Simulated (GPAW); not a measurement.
# Where the electrons go in ZrSe₂

ZrSe₂ in the trigonal space group P3̄m1; a = 3.821 Å and c = 6.706 Å. Plotted is the density by PBE in GPAW (a 450 eV cutoff and 6 × 6 × 3 k-points) minus the superposed densities of free spherical atoms, in a plane that holds the shortest Zr–Se distance. The geometry is the one relaxed with PBE. Red marks more electrons than in the free atoms, blue fewer; grey discs hide the 0.65 Å about each nucleus in or near the plane.

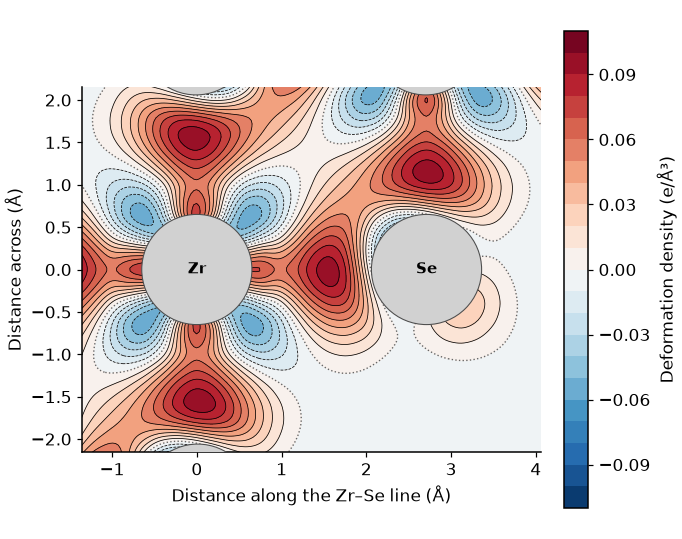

Zr and Se are 2.71 Å apart. Along the line between them the deformation density peaks 1.14 Å from Se, at 0.102 e/Å³; halfway it is 0.089 e/Å³. This pile-up between the nuclei is the sign of a covalent bond. Counted over the region closer to an atom than to any other, the charges are Se −0.17 e and Zr +0.33 e (positive where electrons were lost).

Values given without a source come from calculations.

Run time: 6.4 s on 4 MPI ranks of Arm Neoverse V1, shared host (GPAW, SCF and density, PBE, ZrSe2, 3 atoms, k-mesh 6×6×3, cutoff 450 eV).
